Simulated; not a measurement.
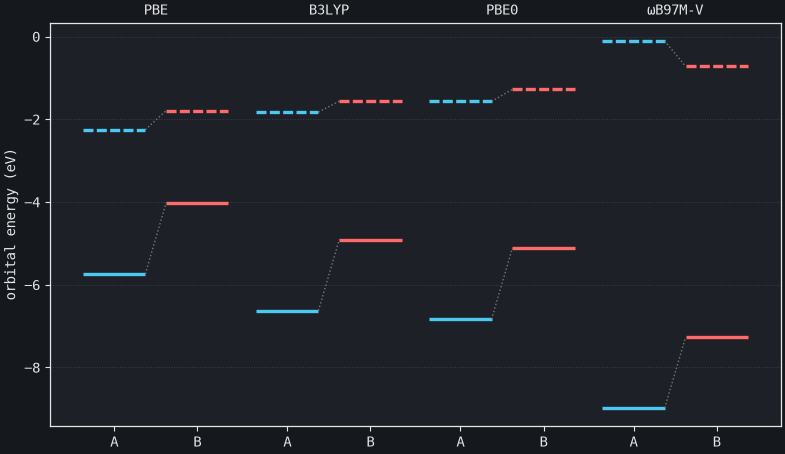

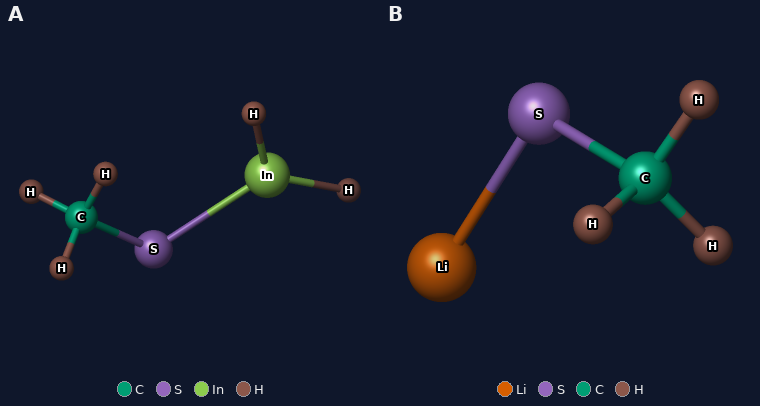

One change: A, CH₅InS (SMILES C[S][InH2]), becomes B, CH₃LiS (SMILES [Li][S]C). InH₂ on S is replaced by Li. HOMO (solid) and LUMO (dashed) computed in def2-TZVPP at PBE0-D4/def2-TZVP geometries, both minima by their frequencies, gas phase.

Q: What does the change do to HOMO and LUMO?

A: PBE: the HOMO rises by 1.72 eV, the LUMO rises by 0.46 eV, and the separation goes from 3.49 to 2.23 eV. B3LYP: the HOMO rises by 1.72 eV, the LUMO rises by 0.26 eV, and the separation goes from 4.80 to 3.35 eV. PBE0: the HOMO rises by 1.72 eV, the LUMO rises by 0.29 eV, and the separation goes from 5.27 to 3.83 eV. ωB97M-V: the HOMO rises by 1.70 eV, the LUMO falls by 0.61 eV, and the separation goes from 8.87 to 6.56 eV.

Q: Do the functionals agree on the effect?

A: Not on every direction; the HOMO shift lies between 1.70 and 1.72 eV and the LUMO shift between −0.61 and 0.46 eV, while the separations themselves differ by up to 5.4 eV between functionals.

Known limits of this run: core potentials past krypton; spin-orbit coupling is left out, and with In it can shift these values.
